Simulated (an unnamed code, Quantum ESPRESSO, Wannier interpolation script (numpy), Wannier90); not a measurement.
**free-standing square Nb monolayer, spacing 3.288 A: anomalous Hall and Nernst conductivities from Wannier functions**

Wanted: a Wannier model of free-standing square Nb monolayer, spacing 3.288 A with spin–orbit coupling, checked against the run, and its Hall response.

Program: the unnamed code. Level of theory: PBE, plane waves, spinors with spin–orbit coupling; Wannier interpolation. Results are calculated unless marked as measured.

### Step 1. Set-up

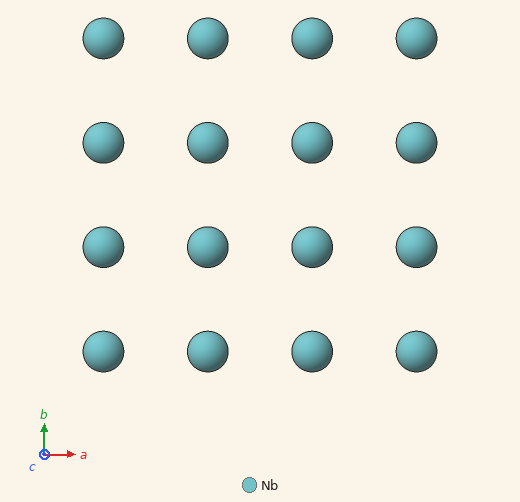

The cell as given, from above (niobium teal). 3×3×1 cells are drawn. Some periodic images of atoms are drawn too.

The cell holds 1 atom: 1 Nb. Its edges and angles: a = 3.288 Å, b = 3.288 Å, c = 14.000 Å, α = 90.0°, β = 90.0°, γ = 90.0°. model lattice. Vacuum lies along c.

 

### Step 2. SCF on spinors

Without spin–orbit coupling the anomalous Hall conductivity of a collinear magnet vanishes, so the run uses two-component states. It also sets the energy scale for the windows of the Wannier step. With the coupling on, the direction of the moments lowers the symmetry and decides which components may be finite. A path through the zone is solved too, as a test for the model.

Starting order: parallel moments, majority spin along (0.00, 0.00, 1.00).

File input.yaml:

```yaml
crystal:
  lattice:
    - [3.288, 0.0, 0.0]
    - [0.0, 3.288, 0.0]
    - [0.0, 0.0, 14.0]
  atoms:
    - { symbol: Nb, position: [0.0, 0.0, 0.5], spin: 1.0, spin_axis: [0.0, 0.0, 1.0] }
kpoints:
  mp_grid: { grid: [6, 6, 1] }
  band_path:
    path: [[0.0, 0.0, 0.0], [0.0, 0.5, 0.0], [0.5, 0.5, 0.0], [0.0, 0.0, 0.0]]
    npoints: 15
scf:
  occupations: { method: fermi_dirac, width: 0.05 }
  n_extra_bands: 15
  max_iter: 120
hamiltonian:
  xc: pbe
  pseudopotentials: { kind: nc_fr }
magnetization:
  noncollinear: true
  spin_orbit: true
basis:
  ecutwfc: 890.0
output:
  write_bands: true
  eigenvalues: true
checkpoint:
  write: ck
```

Launch:

```console
dft run input.yaml --threads 2 --pin off --max-ram 6144MiB --backend cpu --events-out ev --progress --plain --runs-dir out
```

Numbers of over 12 decimals in the logs are rounded to 6 here.

Output:

```text
Warning: basis.ecutwfc = 890 eV is below the records' recommended 1115.666836 eV, and the density's cutoff is lower with it unless basis.ecutrho_ratio is high enough to keep the records' density cutoff: compare with a run at a higher cutoff
scf.n_extra_bands = 15 over 13 filled bands (N_el = 13.0): the run solves 28 bands
Engine: dft, aarch64-unknown-linux-gnu
Pseudopotentials: kind: nc_fr
Pseudopotential: Nb, nc_fr, valence charge 13, recommended cutoff 1115.666836 eV (normal), Nb.nc_fr.paw (PseudoDojo's, or run here from an input of PseudoDojo's: the run reads no file of this project's for it)
Functional definition: PBE
  parameter kappa = 0.804
  parameter beta = 0.066725
  exchange = pbe_x(kappa = kappa, mu = beta*pi^2/3)
  correlation = pbe_c(beta = beta)
Crystal: 1 atoms, lattice volume = 151.353 Å³
Basis set: ecut = 890 eV, 9061 PW (Γ)
Bands: 28, of which v1, the nominal top of the filled ones, is band 13 counted from 1 (12 counted from 0)
Symmetry: 8 space group operations + 8 with time reversal
Magnetic group: BNS 123.345 (UNI 1005), of the structure as read, at distance tolerance 5.3e-5 Å
k-points: 10 of 36 (time reversal used)
Projection manifold: j_resolved (fully-relativistic pseudo-atomic orbitals)
Non-local potential: Nb, projectors of the file, l = 0: 2, l = 1: 4, l = 2: 4
Initial density: superposition of atomic densities (neutral atoms: chi_scale 0, normalization atom)
Starting moments: Σ|m| = 1 μB on 1 of 1 site
Initial wavefunctions: pseudopotential atomic-orbital guess
Functional: x = pbe(κ = 0.804, μ = 0.219515), c = pbe(β = 0.066725)
SCF iter   1: F=—  HF=-1690.847984 eV  |F-HF|=—  |Δ(HF+E_count)|=         —  Δρ=2.97e-2  dr2=2.08e0  dr2_m=1.69e-1  ethr=3.10e-3  |M|=7.26e-1 ∫|m|=7.26e-1 μB  |m|>n=1.4e-1 m-floor=1.4e-1 τ_xc=0.0e0 mc-row=1.4e-1  β_m=0.30  ⟨swp⟩=8.8  Hψ=1898  notcnv=0  defer=15
preconditioner: auto → none  [metal: Δε(μ)=0.009 eV  Ē_g=4.538 eV  σ=0.050 eV  W_gap=0.05  n_scr=8 (ndim 8)  ℏωp=6.7 eV  f_vac=0.626  D(μ)=4.62/eV (n_scr^D=38)  sad-step TF]
SCF iter   2: F=—  HF=-1690.512105 eV  |F-HF|=—  |Δ(HF+E_count)|=   3.36e-1  Δρ=1.85e-2  dr2=8.41e-1  dr2_m=6.48e-2  ethr=3.10e-3  |M|=8.48e-1 ∫|m|=8.49e-1 μB  |m|>n=5.1e-2 m-floor=5.6e-2 τ_xc=5.9e-4 mc-row=5.6e-2 uncertified=16  β_m=0.30  ⟨swp⟩=3.4  Hψ=577  notcnv=0  defer=32
SCF iter   3: F=—  HF=-1690.323595 eV  |F-HF|=—  |Δ(HF+E_count)|=   1.89e-1  Δρ=7.96e-3  dr2=2.86e-2  dr2_m=2.22e-2  ethr=3.10e-3  |M|=1.06e0 ∫|m|=1.06e0 μB  |m|>n=4.5e-3 m-floor=5.5e-3 τ_xc=1.6e-3 mc-row=5.5e-3 uncertified=8932  β_m=1.00  ⟨swp⟩=4.0  Hψ=508  notcnv=0  defer=32
SCF iter   4: F=—  HF=-1690.366725 eV  |F-HF|=—  |Δ(HF+E_count)|=   4.31e-2  Δρ=5.95e-3  dr2=9.71e-3  dr2_m=1.29e-2  ethr=2.20e-4  |M|=1.34e0 ∫|m|=1.34e0 μB  |m|>n=6.6e-4 m-floor=6.6e-4 τ_xc=3.9e-3 mc-row=6.6e-4 uncertified=7266  β_m=1.00  ⟨swp⟩=3.0  Hψ=618  notcnv=0  defer=54
SCF iter   5: F=—  HF=-1690.407575 eV  |F-HF|=—  |Δ(HF+E_count)|=   4.08e-2  Δρ=8.77e-3  dr2=9.48e-3  dr2_m=2.76e-2  ethr=7.47e-5  |M|=1.75e0 ∫|m|=1.76e0 μB  |m|>n=0.0e0 m-floor=0.0e0 τ_xc=9.1e-3 mc-row=0.0e0 uncertified=7050  β_m=1.00  ⟨swp⟩=3.0  Hψ=476  notcnv=0  defer=54
SCF iter   6: F=—  HF=-1690.469386 eV  |F-HF|=—  |Δ(HF+E_count)|=   6.18e-2  Δρ=9.02e-3  dr2=2.73e-2  dr2_m=2.89e-2  ethr=7.29e-5  |M|=2.17e0 ∫|m|=2.18e0 μB  |m|>n=1.4e-5 m-floor=1.4e-5 τ_xc=1.8e-2 mc-row=1.4e-5 uncertified=28652  β_m=1.00  ⟨swp⟩=2.0  Hψ=406  notcnv=0  defer=54
SCF iter   7: F=—  HF=-1690.508054 eV  |F-HF|=—  |Δ(HF+E_count)|=   3.87e-2  Δρ=1.37e-2  dr2=1.09e-1  dr2_m=1.84e-2  ethr=7.29e-5  |M|=2.40e0 ∫|m|=2.41e0 μB  |m|>n=0.0e0 m-floor=0.0e0 τ_xc=2.8e-2 mc-row=0.0e0 uncertified=44992  β_m=1.00  ⟨swp⟩=2.7  Hψ=540  notcnv=0  defer=61
SCF iter   8: F=—  HF=-1690.538352 eV  |F-HF|=—  |Δ(HF+E_count)|=   3.03e-2  Δρ=9.33e-3  dr2=5.78e-2  dr2_m=7.80e-3  ethr=7.29e-5  |M|=2.54e0 ∫|m|=2.54e0 μB  |m|>n=5.4e-5 m-floor=5.4e-5 τ_xc=3.5e-2 mc-row=5.4e-5 uncertified=43332  β_m=1.00  ⟨swp⟩=3.2  Hψ=444  notcnv=0  defer=60
SCF iter   9: F=—  HF=-1690.544992 eV  |F-HF|=—  |Δ(HF+E_count)|=   6.64e-3  Δρ=7.82e-3  dr2=4.31e-2  dr2_m=3.92e-3  ethr=7.29e-5  |M|=2.61e0 ∫|m|=2.61e0 μB  |m|>n=0.0e0 m-floor=0.0e0 τ_xc=4.0e-2 mc-row=0.0e0 uncertified=43612  β_m=0.30  ⟨swp⟩=2.0  Hψ=278  notcnv=0  defer=60
Mixer restart at iter 9: flushing history
spin-set hold released at iteration 9 (site moments contracting): the magnetisation degrees of freedom join the quasi-Newton model from the next iteration; the mixer history was flushed
SCF iter  10: F=—  HF=-1690.544575 eV  |F-HF|=—  |Δ(HF+E_count)|=   4.17e-4  Δρ=5.14e-3  dr2=1.60e-2  dr2_m=1.52e-3  ethr=7.29e-5  |M|=2.60e0 ∫|m|=2.60e0 μB  |m|>n=1.5e-1 m-floor=1.5e-1 τ_xc=4.2e-2 mc-row=1.5e-1 uncertified=19488  β_m=0.51  ⟨swp⟩=2.0  Hψ=355  notcnv=0  defer=60
SCF iter  11: F=—  HF=-1690.547454 eV  |F-HF|=—  |Δ(HF+E_count)|=   2.88e-3  Δρ=1.25e-3  dr2=1.55e-3  dr2_m=1.34e-4  ethr=7.29e-5  |M|=2.60e0 ∫|m|=2.60e0 μB  |m|>n=7.7e-2 m-floor=7.8e-2 τ_xc=4.9e-2 mc-row=7.8e-2 uncertified=19978  β_m=0.50  ⟨swp⟩=2.3  Hψ=371  notcnv=0  defer=60
SCF iter  12: F=—  HF=-1690.547725 eV  |F-HF|=—  |Δ(HF+E_count)|=   2.71e-4  Δρ=2.65e-4  dr2=5.38e-5  dr2_m=4.68e-5  ethr=1.19e-5  |M|=2.61e0 ∫|m|=2.61e0 μB  |m|>n=8.3e-3 m-floor=9.3e-3 τ_xc=5.1e-2 mc-row=9.3e-3 uncertified=13878  β_m=0.54  ⟨swp⟩=2.7  Hψ=378  notcnv=0  defer=60
SCF iter  13: F=—  HF=-1690.547937 eV  |F-HF|=—  |Δ(HF+E_count)|=   2.12e-4  Δρ=2.05e-4  dr2=1.10e-5  dr2_m=2.65e-5  ethr=4.14e-7  |M|=2.61e0 ∫|m|=2.62e0 μB  |m|>n=1.5e-3 m-floor=1.7e-3 τ_xc=5.4e-2 mc-row=1.7e-3 uncertified=9854  β_m=0.77  ⟨swp⟩=2.2  Hψ=385  notcnv=0  defer=60
SCF iter  14: F=—  HF=-1690.548020 eV  |F-HF|=—  |Δ(HF+E_count)|=   8.31e-5  Δρ=4.85e-5  dr2=1.13e-6  dr2_m=1.92e-6  ethr=8.44e-8  |M|=2.62e0 ∫|m|=2.62e0 μB  |m|>n=0.0e0 m-floor=0.0e0 τ_xc=5.9e-2 mc-row=0.0e0 uncertified=2190  β_m=0.85  ⟨swp⟩=3.8  Hψ=484  notcnv=0  defer=60
SCF iter  15: F=—  HF=-1690.548028 eV  |F-HF|=—  |Δ(HF+E_count)|=   8.14e-6  Δρ=2.28e-5  dr2=7.35e-8  dr2_m=4.09e-7  ethr=7.69e-10  |M|=2.62e0 ∫|m|=2.62e0 μB  |m|>n=0.0e0 m-floor=0.0e0 τ_xc=6.0e-2 mc-row=0.0e0 uncertified=1984  β_m=0.93  ⟨swp⟩=12.1  Hψ=1958  notcnv=0
SCF iter  16: F=—  HF=-1690.548030 eV  |F-HF|=—  |Δ(HF+E_count)|=   1.84e-6  Δρ=1.39e-5  dr2=8.48e-8  dr2_m=1.57e-7  ethr=5.65e-10  |M|=2.62e0 ∫|m|=2.62e0 μB  |m|>n=0.0e0 m-floor=0.0e0 τ_xc=6.1e-2 mc-row=0.0e0 uncertified=2026  β_m=0.96  ⟨swp⟩=6.4  Hψ=1216  notcnv=0
SCF iter  17: F=—  HF=-1690.548030 eV  |F-HF|=—  |Δ(HF+E_count)|=   5.38e-7  Δρ=3.11e-6  dr2=5.12e-9  dr2_m=9.47e-9  ethr=5.65e-10  |M|=2.62e0 ∫|m|=2.62e0 μB  |m|>n=0.0e0 m-floor=0.0e0 τ_xc=6.2e-2 mc-row=0.0e0 uncertified=1890  β_m=0.98  ⟨swp⟩=6.1  Hψ=1149  notcnv=0
SCF iter  18: F=-1690.548030 eV  HF=-1690.548030 eV  |F-HF|=5.64e-10  |Δ(HF+E_count)|=   2.66e-8  Δρ=1.21e-6  dr2=1.25e-9  dr2_m=1.11e-9  ethr=3.94e-11  |M|=2.62e0 ∫|m|=2.62e0 μB  |m|>n=0.0e0 m-floor=0.0e0 τ_xc=6.2e-2 mc-row=0.0e0 uncertified=1898  ⟨swp⟩=5.6  Hψ=863  notcnv=0
SCF 1 converged in 18 iterations: F = -1690.548030 eV  dr2 = 1.25e-9
NSCF: frozen V_eff on 46 k-points
SCF converged after 18 iterations
Magnetization: |M| = 2.6185 μB,  M = (-0.0000, -0.0000, +2.6185) μB
Absolute magnetization: 2.6238 μB (∫|m|)
  site 0: m = (-0.0000, -0.0000, +1.8694) μB, |m| = 1.8694 μB  (R = 1.36 Å)
Free energy (F): -1690.548030 eV
Harris-Foulkes:  -1690.548030 eV  (|F-HF|=5.64e-10)
Internal energy: -1690.533194 eV  (E = F + TS)
E sigma→0 (E₀):  -1690.540612 eV
Entropy (-TS):   -0.014836 eV (-14.836 meV/atom)
Fermi energy:    -1.381491 eV
--- Per-component energies (eV) ---
  E_band       = -320.705308
  E_kinetic    = 489.632821
  E_local      = -3733.397532  (includes V_loc(G=0)·N_el)
  E_nonlocal   = 209.261776
  E_hartree    = 1487.997042
  E_xc         = -350.746994
  E_vxc        = -262.196625  (∫ρ·V_xc dr)
  E_ewald      = 206.719694
  E_smearing   = -0.014836  (= −TS)
  E_closure    = -0.000000  (closes the sum)
  Σ components = -1690.548030   (vs F -1690.548030, Δ=0.00e0)
--- Band table (eV; the first three rows and the last of 10) ---
  k-point 0: bands = [... 9 lower, -4.0919, -3.0851, -2.3737, -2.0384, -0.7644, -0.6186, -0.5359, -0.4684, ... 11 higher]
  k-point 1: bands = [... 9 lower, -3.6036, -2.7774, -2.2066, -1.7390, -1.6380, -0.5288, -0.2735, -0.1575, ... 11 higher]
  k-point 2: bands = [... 9 lower, -2.6076, -2.4328, -2.0366, -1.5435, -0.8755, -0.7882, -0.4625, -0.4292, ... 11 higher]
  k-point 9: bands = [... 9 lower, -2.4226, -2.1909, -2.1246, -1.2504, -0.5180, -0.4878, 0.9645, 1.3909, ... 11 higher]
```

The job ended after 61 s (2 threads of Arm Neoverse V2, shared host; peak memory 0.9 GiB; 2 min of CPU time).

The column dr2 measures how far the density is from self-consistency, as an energy; F and HF (Harris–Foulkes) agree once it is small.

Numbers from this step:

```yaml
fermi_energy: -1.381 eV
magnetization: 2.619 μB
```

Spin moment about the atom, smooth weight 0.5 Å wide by atom:

```csv
atom,x (μB),y (μB),z (μB),size
Nb1,0.00,0.00,1.34,1.34
```

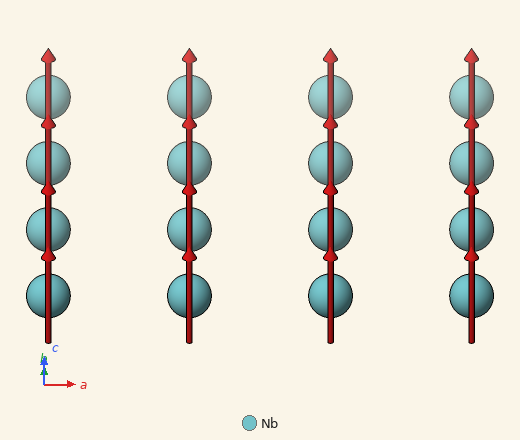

Spin moment about the atom, smooth weight 0.5 Å wide as arrows, the longest 1.34 μB. 3×3×1 cells are drawn. Some periodic images of atoms are drawn too.

The run ends ferromagnetic, in the typed pattern.

The cutoff lies under the one recommended for these potentials, to save time; total energies need not be converged at it.

### Step 3. Overlaps and projections

Hall sums need up to millions of k-points, far too many to solve directly. Wannier functions carry the Hamiltonian from a coarse mesh to any point. States in the frozen window are kept exactly on the mesh, and the wide outer window gives the s and p orbitals states to project on.

Trial orbitals: Nb 5s, Nb 5p and Nb 4d (18 spinor functions). The windows are counted from the Fermi energy of the run before: outer to 38.0 eV above it, frozen to 3.0 eV.

input.yaml, the sections that differ from step 2:

```yaml
kpoints:
  mp_grid: { grid: [6, 6, 1] }
checkpoint:
  read: ck
  post_process_only: true
output:
  wannier:
    kmesh: [4, 4, 1]
    projections:
      - { species: Nb, l: s, shell: 5 }
      - { species: Nb, l: p, shell: 5 }
      - { species: Nb, l: d, shell: 4 }
    seedname: w
    disentanglement:
      window: [-5.1, 36.62]
      frozen_window: [-5.1, 1.62]
      conv_tol: 1.0e-07
      mix: 1.0
    minimise: true
    conv_tol: 1.0e-05
    max_iter: 1500
    write_tb: true
    ahc: { kmesh: [16, 16, 1], sigma_tolerance_s_per_cm: 25.0 }
# crystal, scf, hamiltonian, magnetization, basis: as in step 2
```

Output:

```text
[...]
Nb: the file doesn't list 5p, so it is added from the neutral free atom
[...]
Crystal: 1 atoms, lattice volume = 151.353 Å³
Basis set: ecut = 890 eV, 9061 PW (Γ)
Bands: 28, of which v1, the nominal top of the filled ones, is band 13 counted from 1 (12 counted from 0)
Symmetry: 8 space group operations + 8 with time reversal
[...]
k-points: 10 of 36 (time reversal used)
Projection manifold: j_resolved (fully-relativistic pseudo-atomic orbitals)
[...]
Stability of the state it starts from, as read at its close in the noncollinear treatment: not read negative (Ritz values of 1 − χ₀K, real part plus size of imaginary part, from 0.30 to 0.45, by its mixing steps under the symmetry group of the SCF that read it)
Starting moments: Σ|m| = 1 μB on 1 of 1 site; this step starts from the density that it was given
[...]
NSCF: frozen V_eff on 10 k-points
SCF 1: post-processed at a frozen density
[...]
WARN: eigensolver did not converge (k=7): 1 band(s) unlocked after 2 eigensolves, warm-restarted (20 sweeps on the last) at ethr=1.41e-12 eV (storage-precision floor; scheduled 1.00e-12 eV) (lowest unlocked band 27, counted from 0; max residual 2.10e-5 eV among the unlocked bands, 2.10e-5 eV over every band; other slots of this pass that fall short are told together in one closing line; warning suppressed until the next SCF loop or pass starts)
the Wannier pass solved 8 of the 16 points of its mesh, and has the states at the others by symmetry: states obtained by the crystal's operations at points that were solved too leave a residual of 2.17e-13 eV (read by the count's bands and the next), within 3.33e-5 eV
[...]
post-processed at a frozen density (a non-self-consistent diagonalisation pass)
Frozen density: held to its close (this run's Kohn–Sham map moves it by 1.000 times the closing residual that it is held to, a close tighter than 2.5e-8 e/Å³ being held as that figure; up to 4 times is held)
Magnetization: |M| = 2.6185 μB,  M = (-0.0000, +0.0000, +2.6185) μB
Absolute magnetization: 2.6238 μB (∫|m|)
  site 0: m = (-0.0000, +0.0000, +1.8694) μB, |m| = 1.8694 μB  (R = 1.36 Å)
Free energy (F): -1690.548030 eV
[...]
Internal energy: -1690.533194 eV  (E = F + TS)
E sigma→0 (E₀):  -1690.540612 eV
Entropy (-TS):   -0.014836 eV (-14.836 meV/atom)
Fermi energy:    -1.381491 eV
[...]
--- Band table (eV; the first three rows and the last of 10) ---
  k-point 0: bands = [... 9 lower, -4.0919, -3.0851, -2.3737, -2.0384, -0.7644, -0.6186, -0.5359, -0.4684, ... 11 higher]
  k-point 1: bands = [... 9 lower, -3.6036, -2.7774, -2.2066, -1.7390, -1.6380, -0.5288, -0.2735, -0.1575, ... 11 higher]
  k-point 2: bands = [... 9 lower, -2.6076, -2.4328, -2.0366, -1.5435, -0.8755, -0.7882, -0.4625, -0.4292, ... 11 higher]
  k-point 9: bands = [... 9 lower, -2.4226, -2.1909, -2.1246, -1.2504, -0.5180, -0.4878, 0.9645, 1.3909, ... 11 higher]
Wannier search: line search 1 of at most 1500: gauge-dependent spread (as the search counts it) 14.7735630 Å², largest recent change 2.5e0 Å² and fall left 5.4e-2 Å² against conv_tol 1.0e-5 Å², 0 stops escaped
WARN: <dir> by an estimate from the overlaps, the levels of the selected subspace lie 0.038 eV from the frozen bands on average, midway between mesh points. Up to 0.02 eV counts as a good interpolation. More projections, another frozen window or a finer output.wannier.kmesh can bring them closer
WARN: <dir> 46 periodic images of 46 elements of H(R) lie 4.88e-4 to 1.95e-3 Å beyond their element's nearest image, near the 9.77e-4 Å window within which an element is shared among its images; whether they share it moves the interpolated H(k) by 8.3e-2 eV (Frobenius norm, root mean square over the Brillouin zone); at the model's own mesh points H(k) does not change
```

Elapsed: 7.2 min, on 2 threads; peak memory 2.4 GiB; 14 min of CPU time.

This step gave:

```
gauge-invariant spread                         : 21.29 Å²
total spread                                   : 27.07 Å²
line searches of the spread                    : 75
subspace iterations                            : 57
mean miss of frozen states between mesh points : 0.03817 eV
```

w.ahc.toml

```text
mesh = [16, 16, 1]
sigma_tolerance_s_per_cm = 25.0
# the errors of sigma are of its sum over the zone: they say nothing of the Wannier model that is summed
dis_n_iter = 57
dis_converged = true
minimise_n_iter = 75
minimise_converged = true
minimise_end = "settled"
b_vectors_match_mmn = true
fermi_source = "both-meshes"

[[fermi]]
fermi_ev = -1.4047
sigma_source = "wannier-interpolation"
sigma_s_per_cm = [-0.2900, 0.1988, -84.1655]

[fermi.scan]
fermi_ev = -1.4047
bz_sum = "stratified"
sigma_s_per_cm = [-0.2900, 0.1988, -84.1655]
sigma_error_s_per_cm = [0.1091, 0.1106, 2.1604]
stratified_sigma_s_per_cm = [-0.2900, 0.1988, -84.1655]
stratified_standard_error_s_per_cm = [0.1091, 0.1106, 2.1604]
near_crossing_error_s_per_cm = 2.6628
filled_states_min_max = [4, 6]
cells_refined = 0

[fermi.scan.terms_ang2]
omega_bar = [-0.0000, 0.0000, 0.0024]
d_a = [0.0018, -0.0012, -0.0003]
d_d = [0.0000, 0.0000, 0.5212]
```

The run warns that some states missed the solver's threshold; the test on the path below shows whether that reached the model.

(Continued in part 2 of 2.)

[Logs and program files are shortened in this print: banners, set-up blocks, solver, clock and traceback lines can be left out without a mark of their own.]

[Logs are printed without paths, hosts, clocks, repeated set-up lines and the standing remarks that a program may print on its own settings, such as how far it seeks lower states.]

[Hosts, paths, dates, database ids (printed as entryN), source tags and the programs' standing remarks are cut or masked in the printed files.]

[Where a cell is said to come from a database of computed structures, the database is the Materials Project.]

[Lattice constants of own cells that a recipe calls measured were typed without a cited source.]

[This study's Quantum ESPRESSO runs used version 7.5.]
